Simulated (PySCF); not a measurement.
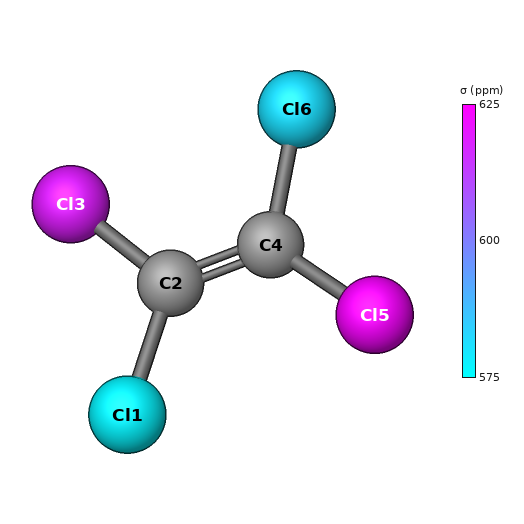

Atoms are coloured by their isotropic NMR shieldings (Cl only, the others grey). Geometry: a frame of a GFN2-xTB molecular-dynamics simulation, not a minimum. Method: GIAO PBE0/pcSseg-1 NMR shielding, non-relativistic, gas phase (PySCF 2.14.0).

Give the isotropic NMR shieldings of the Cl atoms atom by atom.

```
atom  σ (ppm)
 Cl1    577.0
 Cl3    618.6
 Cl5    623.5
 Cl6    581.2
```

Time and hardware: the PBE0/pcSseg-1 NMR shielding run behind this (6 atoms in its input) took 26 s of wall time on one thread (processor not recorded).
